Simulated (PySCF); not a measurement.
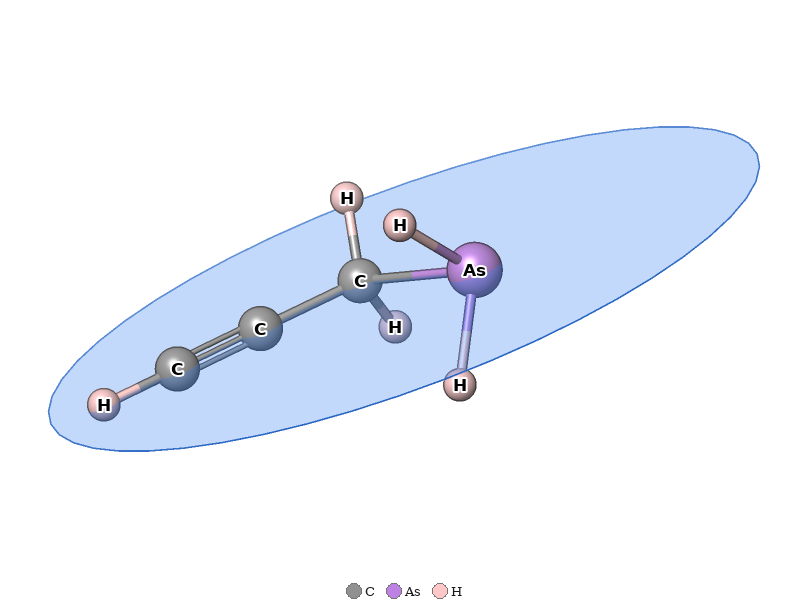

All proper rotation axes (lines) and mirror planes (discs) of the structure are drawn in. Atoms fade into the background with distance from the viewer. The computed structure is the end point of a PBE0-D3(BJ)/def2-SVP optimisation. No frequency run is at hand to confirm it as a minimum.

Name the symmetry elements and the point group.

Answer. It has 1 mirror plane. Point group Cs. The group has 2 operations. The geometry is achiral, and symmetry allows a dipole moment.

Run time: the PBE0-D3(BJ)/def2-SVP geometry optimisation behind this (9 atoms in its input) took 14 s of wall time on one thread (processor not recorded).
